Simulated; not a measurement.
Single-point calculation, with input and output: EuFe$_{2}$P$_{2}$

The run: single-point calculation of EuFe$_{2}$P$_{2}$ (I4/mmm, 10 atoms in the cell). Method and program: DFT PBE+U, scalar-relativistic, plane waves, PAW, Ueff = 6 eV on Eu f, spin-polarised.

Figures and captions count atoms from 1; the log counts them from 0 in places.

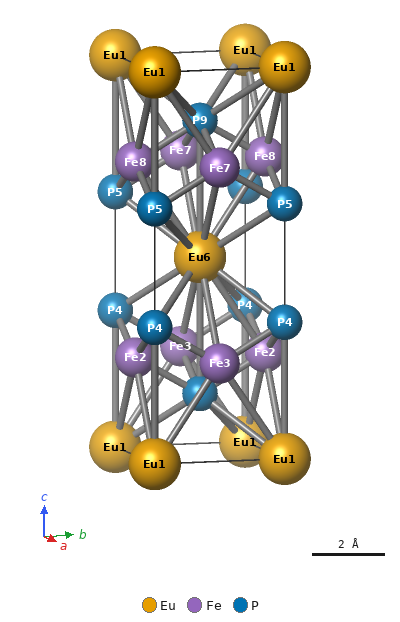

The structure (ball-and-stick view of the cell of the calculation, seen slightly off an axis; atoms are numbered from 1 in the order of the input).

### The input
```yaml
crystal:
  lattice:
    - [3.8062951841, 0.0, 0.0]
    - [0.0, 3.8062951841, 0.0]
    - [0.0, 0.0, 11.0839045448]
  atoms:
    - { symbol: Eu, position: [0.0, 0.0, 0.0], spin: 7.0 }
    - { symbol: Fe, position: [0.5, 0.0, 0.25], spin: 2.5 }
    - { symbol: Fe, position: [0.0, 0.5, 0.25], spin: 2.5 }
    - { symbol: P, position: [0.0, 0.0, 0.3485221602] }
    - { symbol: P, position: [0.0, 0.0, 0.6514778398] }
    - { symbol: Eu, position: [0.5, 0.5, 0.5], spin: 7.0 }
    - { symbol: Fe, position: [1.0, 0.5, 0.75], spin: 2.5 }
    - { symbol: Fe, position: [0.5, 1.0, 0.75], spin: 2.5 }
    - { symbol: P, position: [0.5, 0.5, 0.8485221602] }
    - { symbol: P, position: [0.5, 0.5, 1.1514778398] }
basis:
  ecutwfc: 420
  ecutrho_ratio: 4
kpoints:
  mp_grid: { grid: [8, 8, 4] }
hamiltonian:
  xc: pbe
  hubbard: { sites: [{ species: Eu, l: f, u_eff: 6.0 }] }
scf:
  occupations: { method: gaussian, width: 0.05 }
  lower_state_search: "off"
output:
  forces: true
  stress: true
  eigenvalues: true
  populations: true
  hubbard: { sites: [{ species: Eu, l: f }] }
magnetization:
  spin_polarized: true
checkpoint:
  read: start.run
  write: ck
  compress: false
  write_wavefunctions: false
  write_every: 100000
```

Hardware: 4 threads of Arm Neoverse V1, 24 GiB of memory available, shared host.

Launch command:
```bash
dft run input.yaml --threads 4 --pin off --max-ram 10240MiB --backend cpu --events-out ev --progress --plain --runs-dir out
```

### Output
```
Eu: projections on atomic orbitals take those of the free atom [Kr 4d10] 4f7 5s2 5p6 5d0 6s2, of charge +0.00 (hamiltonian.pseudopotentials.projection_atoms); the dataset's partial waves leave at most 1.0e-3 of an orbital's norm unspanned inside its sphere
Fe: projections on atomic orbitals take those of the free atom [Ne] 3s2 3p6 3d6 4s2, of charge +0.00 (hamiltonian.pseudopotentials.projection_atoms); the dataset's partial waves leave at most 1.1e-6 of an orbital's norm unspanned inside its sphere
P: projections on atomic orbitals take those of the free atom [Ne] 3s2 3p3, of charge +0.00 (hamiltonian.pseudopotentials.projection_atoms); the dataset's partial waves leave at most 1.0e-7 of an orbital's norm unspanned inside its sphere
Engine: dft, aarch64-unknown-linux-gnu
Pseudopotentials: kind: paw
Pseudopotential: Eu, paw, valence charge 17, recommended cutoff 420 eV (normal), Eu.paw
Pseudopotential: Fe, paw, valence charge 16, recommended cutoff 420 eV (normal), Fe.paw
Pseudopotential: P, paw, valence charge 5, recommended cutoff 420 eV (normal), P.paw
Functional definition: PBE
  parameter kappa = 0.804
  parameter beta = 0.06672455060314922
  exchange = pbe_x(kappa = kappa, mu = beta*pi^2/3)
  correlation = pbe_c(beta = beta)
Crystal: 10 atoms, lattice volume = 160.582 Å³
Basis set: ecut = 420 eV, 3165 PW (Γ), exchange–correlation on 54×54×150 points (8 copies of the dense FFT grid, shifted against one another)
Bands: 86, of which v1, the nominal top of the filled ones, is band 59 counted from 1 (58 counted from 0)
Symmetry: 32 space group operations
Space group: I4/mmm (ITA 139), of the structure as read, at distance tolerance 5.4e-5 Å
Magnetic group: BNS 139.531 (UNI 1191), of the structure as read, at distance tolerance 5.4e-5 Å
k-points: 45 of 256
Non-local potential: Eu, projectors of the file, l = 0: 3, l = 1: 2, l = 2: 2, l = 3: 3
Non-local potential: Fe, projectors of the file, l = 0: 3, l = 1: 2, l = 2: 3, l = 3: 1
Non-local potential: P, projectors of the file, l = 0: 2, l = 1: 2, l = 2: 2
PAW form: soft (Blöchl's): semilocal exchange-correlation on the pseudo side does not see the compensation charge
PAW one-centre angular grid: Eu, 590 points (default); XC on 64 Gauss nodes
PAW one-centre angular grid: Fe, 590 points (default); XC on 64 Gauss nodes
PAW one-centre angular grid: P, 110 points (default); XC on 64 Gauss nodes
Initial density: read from a saved state, or passed on in memory by an earlier SCF of this step, an earlier step, the calling program or the single point that the run made first
Stability of the state it starts from, as read at its close in the collinear treatment: not read negative (Ritz values of 1 − χ₀K, real part plus size of imaginary part, from 0.73 to 3.0, by its mixing steps under the symmetry group of the SCF that read it); its run was given moments
Starting moments: Σ|m| = 24 μB on 6 of 10 sites; this step starts from the density that it was given
Initial wavefunctions: pseudopotential atomic-orbital guess
Functional: x = pbe(κ = 0.804, μ = 0.2195149727645171), c = pbe(β = 0.06672455060314922)
iter 1 solved again at ethr=1.07e-5 eV; its pass at ethr=3.10e-3 eV (dr2=1.26e-2 eV) is discarded
SCF iter   1: F=—  HF=-38485.893921 eV  |F-HF|=—  |Δ(HF+E_count)|=         —  Δρ=3.69e-3 (↑2.46e-3 ↓3.69e-3)  dr2=9.01e-3  dr2_m=1.26e-2  M=14.005 μB ∫|m|=14.443 μB  β_m=0.30  ethr=1.07e-5  ⟨swp⟩=2.6  Hψ=51175  notcnv=0
preconditioner: auto → Kerker (q_TF=auto, 2.592 Å⁻¹)  [metal: Δε(μ)=0.004 eV  Ē_g=10.333 eV  σ=0.050 eV  W_gap=0.04  n_scr=48 (ndim 8)  ℏωp=26.5 eV  f_vac=0.000  D(μ)=5.14/eV (n_scr^D=48)]
spin=Collinear: Kerker preconditioning applied to the charge; magnetization (m = ρ↑ − ρ↓) channel mixes plain (no charge-response kernel on spin).
SCF iter   2: F=—  HF=-38485.894948 eV  |F-HF|=—  |Δ(HF+E_count)|=   1.03e-3  Δρ=2.98e-3 (↑2.98e-3 ↓2.21e-3)  dr2=1.79e-3  dr2_m=9.37e-3  M=13.976 μB ∫|m|=14.461 μB  β_m=0.64  ethr=7.63e-6  ⟨swp⟩=2.1  Hψ=9407  notcnv=0
SCF iter   3: F=—  HF=-38485.897471 eV  |F-HF|=—  |Δ(HF+E_count)|=   2.52e-3  Δρ=2.60e-3 (↑9.22e-4 ↓2.60e-3)  dr2=6.49e-3  dr2_m=4.31e-3  M=13.927 μB ∫|m|=14.489 μB  β_m=0.72  ethr=1.52e-6  ⟨swp⟩=2.0  Hψ=13238  notcnv=0
SCF iter   4: F=—  HF=-38485.899387 eV  |F-HF|=—  |Δ(HF+E_count)|=   1.92e-3  Δρ=1.45e-3 (↑1.45e-3 ↓1.82e-4)  dr2=2.83e-3  dr2_m=8.22e-4  M=13.831 μB ∫|m|=14.580 μB  β_m=0.66  ethr=1.52e-6  ⟨swp⟩=2.4  Hψ=14914  notcnv=0
SCF iter   5: F=—  HF=-38485.899018 eV  |F-HF|=—  |Δ(HF+E_count)|=   3.69e-4  Δρ=4.59e-4 (↑4.59e-4 ↓1.99e-4)  dr2=2.87e-4  dr2_m=1.12e-4  M=13.805 μB ∫|m|=14.614 μB  β_m=0.80  ethr=1.52e-6  ⟨swp⟩=2.3  Hψ=13068  notcnv=0
SCF iter   6: F=—  HF=-38485.899054 eV  |F-HF|=—  |Δ(HF+E_count)|=   3.64e-5  Δρ=1.51e-4 (↑1.51e-4 ↓6.43e-5)  dr2=4.64e-5  dr2_m=6.83e-6  M=13.793 μB ∫|m|=14.634 μB  β_m=0.90  ethr=2.43e-7  ⟨swp⟩=2.4  Hψ=12518  notcnv=0
SCF iter   7: F=—  HF=-38485.899052 eV  |F-HF|=—  |Δ(HF+E_count)|=   1.62e-6  Δρ=2.11e-5 (↑2.11e-5 ↓1.88e-5)  dr2=1.24e-6  dr2_m=2.65e-7  M=13.797 μB ∫|m|=14.631 μB  β_m=0.95  ethr=3.93e-8  ⟨swp⟩=1.6  Hψ=9616  notcnv=0
SCF iter   8: F=—  HF=-38485.899053 eV  |F-HF|=—  |Δ(HF+E_count)|=   4.02e-7  Δρ=1.84e-5 (↑1.84e-5 ↓1.57e-5)  dr2=2.02e-6  dr2_m=9.80e-9  M=13.797 μB ∫|m|=14.632 μB  β_m=0.95  ethr=1.05e-9  ⟨swp⟩=2.4  Hψ=13935  notcnv=0
SCF iter   9: F=-38485.899053 eV  HF=-38485.899053 eV  |F-HF|=6.67e-8  |Δ(HF+E_count)|=   1.69e-7  Δρ=3.22e-6 (↑3.22e-6 ↓2.69e-6)  dr2=7.11e-8  dr2_m=1.65e-9  M=13.797 μB ∫|m|=14.632 μB  ethr=8.47e-11  ⟨swp⟩=5.5  Hψ=35358  notcnv=0
SCF 1 converged in 9 iterations: F = -38485.899053 eV  dr2 = 7.11e-8
  greatest PAW one-centre occupation: 1.000 electrons in one spin orbital (limit 2), on the Fe atom at site 7 (counted from 0), in its partial waves of l = 0
SCF converged after 9 iterations
Magnetization: 13.7973 μB (65.8986 up, 52.1014 down)
Absolute magnetization: 14.6319 μB (∫|ρ↑−ρ↓|, with the PAW one-centre terms)
Spin contamination: 0.2899 ħ² per cell (⟨S²⟩ above its minimum at these occupations)
Per-site moments (μB) at R_I (Å): [(6.895475817701179, 1.3085334898776948), (-0.06782238492497225, 0.9051021830895203), (-0.06782238492497254, 0.9051021830895203), (-0.02324945847542295, 0.9051021830895203), (-0.02324945847542333, 0.9051021830895205), (6.8954758177011755, 1.3085334898776948), (-0.06782238492497265, 0.9051021830895205), (-0.06782238492497225, 0.9051021830895205), (-0.023249458475421484, 0.9051021830895205), (-0.023249458475424867, 0.9051021830895203)]
Free energy (F): -38485.899053 eV
Harris-Foulkes:  -38485.899053 eV  (|F-HF|=6.67e-8)
Internal energy: -38485.893063 eV  (E = F + TS)
E sigma→0 (E₀):  -38485.896058 eV
Entropy (-TS):   -0.005990 eV (-0.599 meV/atom)
Fermi energy:    13.957751 eV
--- Per-component energies (eV) ---
  E_band       = -928.134592
  E_kinetic    = 2428.805516
  E_local      = -15970.365787  (includes V_loc(G=0)·N_el)
  E_nonlocal   = 1945.371576
  E_hartree    = 6825.742337
  E_xc         = -1085.577792
  E_vxc        = -1274.493716  (∫ρ·V_xc dr)
  E_hubbard    = 0.431398  (on-site DFT+U / exact-exchange correction)
  E_vhub       = -40.894154  (the Hubbard potential's part of the band-sum identity)
  E_paw        = -20517.182106  (= ΣΔE_a)
  E_vpaw       = -1668.073779  (= ΣTr[D̂ρ^β])
  E_aug_tail   = 0.003365  (compensation charges beyond the density's cutoff)
  E_ewald      = -12113.121570
  E_smearing   = -0.005990  (= −TS)
  E_closure    = 0.000000  (closes the sum)
  Σ components = -38485.899053   (vs F -38485.899053, Δ=0.00e0)
--- Forces (eV/Å), atoms counted from 1 ---
  atom   1  Eu     0.00000000    -0.00000000     0.00000000
  atom   2  Fe    -0.00000000     0.00000000    -0.00000000
  atom   3  Fe    -0.00000000    -0.00000000     0.00000000
  atom   4  P     -0.00000000    -0.00000000     0.00196571
  atom   5  P     -0.00000000     0.00000000    -0.00196571
  atom   6  Eu     0.00000000    -0.00000000     0.00000000
  atom   7  Fe    -0.00000000     0.00000000    -0.00000000
  atom   8  Fe    -0.00000000    -0.00000000     0.00000000
  atom   9  P     -0.00000000    -0.00000000     0.00196571
  atom  10  P     -0.00000000    -0.00000000    -0.00196571
  max |Σ_I F_I| component: 8.28e-17 eV/Å
--- Stress (GPa, compression-positive) ---
       -0.105110      -0.000000       0.000000
        0.000000      -0.105110       0.000000
        0.000000       0.000000       0.051887
  P = ⅓ Tr σ = -0.0528 GPa (-0.528 kbar)
--- Band table (eV; the first three rows and the last of 90) ---
  k-point 0 ↑: bands = ["-72.6724", "-72.6724", "-72.6496", "-72.6492", "-38.9216", "-38.9216", "-38.9215", "-38.9215", "-38.8072", "-38.8072", "-38.8072", "-38.8072", "-38.6023", "-38.6023", "-38.5760", "-38.5758", "-26.3713", "-26.3710", "-5.2985", "-5.2637", "-5.1682", "-5.1682", "-5.1678", "-5.1678", "1.2756", "1.8180", "2.9390", "3.6430", "8.1095", "8.4416", "9.8432", "9.8937", "9.9745", "9.9745", "10.0319", "10.0319", "10.6517", "10.6517", "10.6916", "10.6916", "11.0566", "11.0799", "11.7234", "11.8690", "11.9498", "11.9498", "11.9745", "11.9745", "12.0322", "12.0892", "12.1340", "12.1643", "12.1643", "12.1679", "12.1679", "12.1775", "12.4620", "13.2095", "13.4152", "13.5554", "13.5918", "13.6726", "13.8565", "13.8565", "14.2003", "14.2009", "14.2009", "14.6334", "14.6334", "14.9690", "15.3729", "16.8505", "16.8505", "16.9476", "16.9476", "17.3954", "17.8052", "18.1654", "18.6159", "18.7309", "18.7598", "19.0736", "19.2304", "19.3844", "19.3844", "19.3877"]
  k-point 1 ↑: bands = ["-72.6723", "-72.6723", "-72.6496", "-72.6493", "-38.9215", "-38.9215", "-38.9215", "-38.9215", "-38.8072", "-38.8072", "-38.8072", "-38.8072", "-38.6023", "-38.6023", "-38.5760", "-38.5758", "-26.3713", "-26.3711", "-5.2934", "-5.2688", "-5.1682", "-5.1682", "-5.1679", "-5.1679", "1.3360", "1.7076", "3.0699", "3.5552", "8.1808", "8.4189", "9.8204", "9.8519", "9.9828", "9.9828", "10.0234", "10.0234", "10.6570", "10.6570", "10.6852", "10.6852", "11.0599", "11.0764", "11.7374", "11.8358", "11.9555", "11.9555", "11.9729", "11.9729", "12.0437", "12.0959", "12.1275", "12.1432", "12.1630", "12.1630", "12.1657", "12.1657", "12.5641", "13.1612", "13.2334", "13.4473", "13.6482", "13.6715", "13.9028", "13.9028", "14.1454", "14.1454", "14.4441", "14.6334", "14.6334", "15.2344", "15.3808", "16.8790", "16.8790", "16.9457", "16.9457", "17.2738", "17.6443", "17.7788", "18.6364", "18.7381", "18.9509", "19.1153", "19.3303", "19.3303", "19.3489", "19.3489"]
  k-point 2 ↑: bands = ["-72.6723", "-72.6723", "-72.6494", "-72.6494", "-38.9215", "-38.9215", "-38.9215", "-38.9215", "-38.8072", "-38.8072", "-38.8072", "-38.8072", "-38.6023", "-38.6023", "-38.5759", "-38.5759", "-26.3711", "-26.3711", "-5.2812", "-5.2812", "-5.1680", "-5.1680", "-5.1680", "-5.1680", "1.5001", "1.5001", "3.3307", "3.3307", "8.3248", "8.3248", "9.8032", "9.8032", "10.0029", "10.0029", "10.0029", "10.0029", "10.6707", "10.6707", "10.6707", "10.6707", "11.0680", "11.0680", "11.7783", "11.7783", "11.9663", "11.9663", "11.9663", "11.9663", "12.0825", "12.0825", "12.1118", "12.1118", "12.1626", "12.1626", "12.1626", "12.1626", "12.8210", "12.8210", "13.3098", "13.3098", "13.6667", "13.6667", "14.0196", "14.0196", "14.0196", "14.0196", "14.6334", "14.6334", "14.8770", "14.8770", "16.2969", "16.2969", "16.9257", "16.9257", "16.9257", "16.9257", "17.6931", "17.6931", "18.6866", "18.6866", "19.2498", "19.2498", "19.2882", "19.2882", "19.2979", "19.2979"]
  k-point 44 ↓: bands = ["-72.7390", "-72.7390", "-72.7390", "-72.7390", "-38.9947", "-38.9947", "-38.9947", "-38.9947", "-38.8535", "-38.8535", "-38.8535", "-38.8535", "-38.7033", "-38.7033", "-38.7033", "-38.7033", "-23.2085", "-23.2085", "-3.2038", "-3.2038", "-3.2038", "-3.2038", "-2.8268", "-2.8268", "3.1721", "3.1721", "3.6411", "3.6411", "8.0052", "8.0052", "8.0052", "8.0052", "10.1875", "10.1875", "10.4768", "10.4768", "10.4768", "10.4768", "11.0833", "11.0833", "12.0106", "12.0106", "12.1252", "12.1252", "12.1252", "12.1252", "13.2373", "13.2373", "13.2373", "13.2373", "13.2516", "13.2516", "13.4212", "13.4212", "13.4218", "13.4218", "14.8712", "14.8712", "14.8712", "14.8712", "18.9232", "18.9232", "19.6571", "19.6571", "19.6571", "19.6571", "19.8872", "19.8872", "21.4410", "21.4410", "21.4410", "21.4410", "22.0384", "22.0384", "22.0512", "22.0512", "22.0946", "22.0946", "22.6048", "22.6048", "22.6048", "22.6048", "22.7393", "22.7393", "22.7649", "22.7649"]
Occupation matrices written to [file]
--- Löwdin populations: 10 sites ---
  site symbol       q [e]    m [muB]
     0     Eu     17.1007     7.1141
     1     Fe     15.7172    -0.0690
     2     Fe     15.7172    -0.0690
     3      P      4.9664    -0.0443
     4      P      4.9664    -0.0443
     5     Eu     17.1007     7.1141
     6     Fe     15.7172    -0.0690
     7     Fe     15.7172    -0.0690
     8      P      4.9664    -0.0443
     9      P      4.9664    -0.0443
  spilling = 0.009017 (of n_electrons = 118.000000)
--- Occupation matrices: 2 shells (run DFT+U table (all-electron-ortho-atomic); ε = 7.77e-3) ---
  Eu0 f_4F: site group D4h (4/mmm)
  Eu0 f_4F up     Tr n = 6.9435  λ = 0.983 0.992 0.992 0.992 0.994 0.994 0.995  [xyz 1.00 B1u(1.00) | 6× z3 0.17 Eu(0.67)]
  Eu0 f_4F dn     Tr n = 0.0160  λ = 0.001 0.001 0.002 0.002 0.002 0.002 0.004  [7× z3 0.14 Eu(0.57)]
  Eu5 f_4F: site group D4h (4/mmm)
  Eu5 f_4F up     Tr n = 6.9435  λ = 0.983 0.992 0.992 0.992 0.994 0.994 0.995  [xyz 1.00 B1u(1.00) | 6× z3 0.17 Eu(0.67)]
  Eu5 f_4F dn     Tr n = 0.0160  λ = 0.001 0.001 0.002 0.002 0.002 0.002 0.004  [7× z3 0.14 Eu(0.57)]
  Tr n, λ and their labels are of the run-group-symmetrised matrices; stabiliser: 32 of 64 elements of G0×{1,Θ} (closed), max defect 2.7e-15 at τ = 1.6e-3
```

### File populations.tsv
```
# site	symbol	l	j	q_up	q_dn
# orbitals = lowdin
# n_electrons = 118.000000
# spilling = 0.009017
# projection_atom_Eu: [Kr 4d10] 4f7 5s2 5p6 5d0 6s2
# projection_atom_Fe: [Ne] 3s2 3p6 3d6 4s2
# projection_atom_P: [Ne] 3s2 3p3
0	Eu	0_5S	-	0.974580	0.977231
0	Eu	0_6S	-	0.222809	0.199235
0	Eu	1_5P	-	2.988786	2.980775
0	Eu	2_5D	-	0.972044	0.815836
0	Eu	3_4F	-	6.949149	0.020209
1	Fe	0_3S	-	0.985480	0.985415
1	Fe	0_4S	-	0.251655	0.252615
1	Fe	1_3P	-	2.995346	2.995292
1	Fe	2_3D	-	3.591654	3.659774
2	Fe	0_3S	-	0.985480	0.985415
2	Fe	0_4S	-	0.251655	0.252615
2	Fe	1_3P	-	2.995346	2.995292
2	Fe	2_3D	-	3.591654	3.659774
3	P	0_3S	-	0.706723	0.717428
3	P	1_3P	-	1.754328	1.787971
4	P	0_3S	-	0.706723	0.717428
4	P	1_3P	-	1.754328	1.787971
5	Eu	0_5S	-	0.974580	0.977231
5	Eu	0_6S	-	0.222809	0.199235
5	Eu	1_5P	-	2.988786	2.980775
5	Eu	2_5D	-	0.972044	0.815836
5	Eu	3_4F	-	6.949149	0.020209
6	Fe	0_3S	-	0.985480	0.985415
6	Fe	0_4S	-	0.251655	0.252615
6	Fe	1_3P	-	2.995346	2.995292
6	Fe	2_3D	-	3.591654	3.659774
7	Fe	0_3S	-	0.985480	0.985415
7	Fe	0_4S	-	0.251655	0.252615
7	Fe	1_3P	-	2.995346	2.995292
7	Fe	2_3D	-	3.591654	3.659774
8	P	0_3S	-	0.706723	0.717428
8	P	1_3P	-	1.754328	1.787971
9	P	0_3S	-	0.706723	0.717428
9	P	1_3P	-	1.754328	1.787971
```

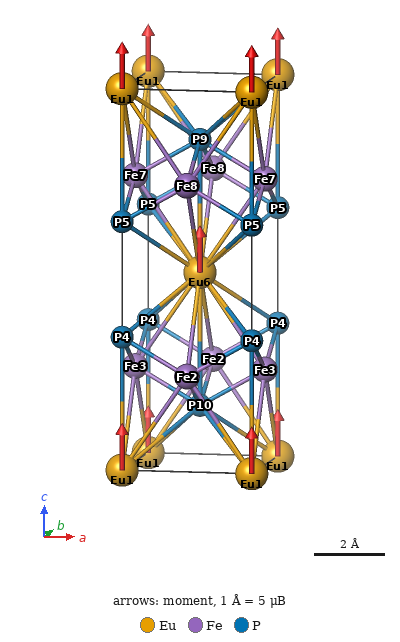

Magnetic moments of the sites as red arrows (ball-and-stick view of the cell of the calculation, seen slightly off an axis; atoms are numbered from 1 in the order of the input); small moments hardly show. The run is collinear, so the axis drawn is arbitrary. Site moments: Eu1, Eu6 (6.90 μB); all 4 Fe atoms (−0.07 μB). They are counted near the atoms and needn't add up to the moment of the cell.

### Summary

- outcome: converged
- space group (tolerance 0.01 Å): I4/mmm (139)
- electrons treated: 118
- free energy: −38485.8991 eV
- Fermi energy: 13.958 eV
- gap on the k-point mesh: none (metallic)
- net moment of the cell: 13.80 μB
- integrated absolute moment: 14.63 μB
- pressure: −0.05 GPa
- largest force (length of the vector): 0.002 eV/Å
- wall time: 39 s (CPU time 2.4 min)
- peak memory: 1.4 GiB

### Notes

DFT+U on an f shell has many self-consistent states, and spin–orbit coupling is left out here.
